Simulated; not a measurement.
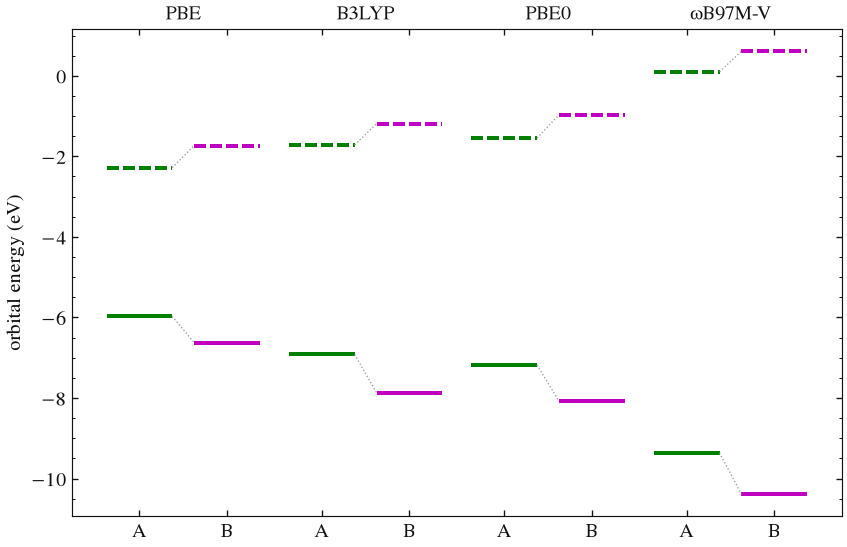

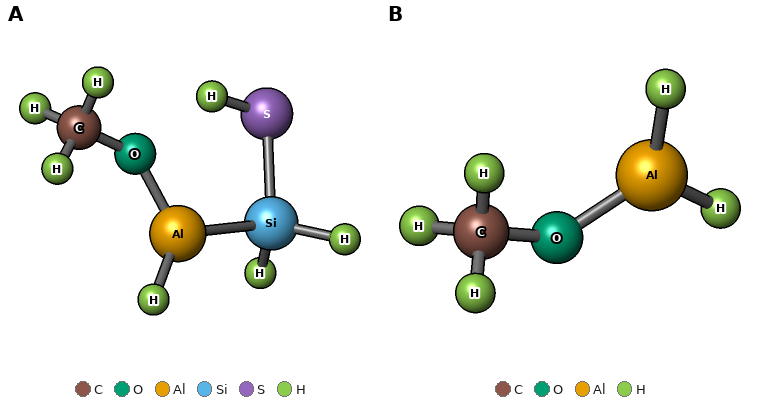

One change: A, CH₇AlOSSi (SMILES C[O][AlH][SiH2]S), becomes B, CH₅AlO (SMILES C[O][AlH2]). SiH₃S (bound through Si) on Al is replaced by H. HOMO (solid) and LUMO (dashed) computed in def2-TZVPP at PBE0-D4/def2-TZVP geometries, both minima by their frequencies, gas phase. Empty levels above zero depend strongly on the basis.

### What does the change do to HOMO and LUMO?

PBE: the HOMO falls by 0.65 eV, the LUMO rises by 0.55 eV, and the separation goes from 3.69 to 4.89 eV. B3LYP: the HOMO falls by 0.95 eV, the LUMO rises by 0.52 eV, and the separation goes from 5.20 to 6.68 eV. PBE0: the HOMO falls by 0.90 eV, the LUMO rises by 0.58 eV, and the separation goes from 5.64 to 7.11 eV. ωB97M-V: the HOMO falls by 1.02 eV, the LUMO rises by 0.51 eV, and the separation goes from 9.46 to 10.99 eV.

### Do the functionals agree on the effect?

They agree on the direction for both levels; the HOMO shift lies between −1.02 and −0.65 eV and the LUMO shift between 0.51 and 0.58 eV, while the separations themselves differ by up to 6.1 eV between functionals.

Known limits of this run: one conformer of each flexible molecule.
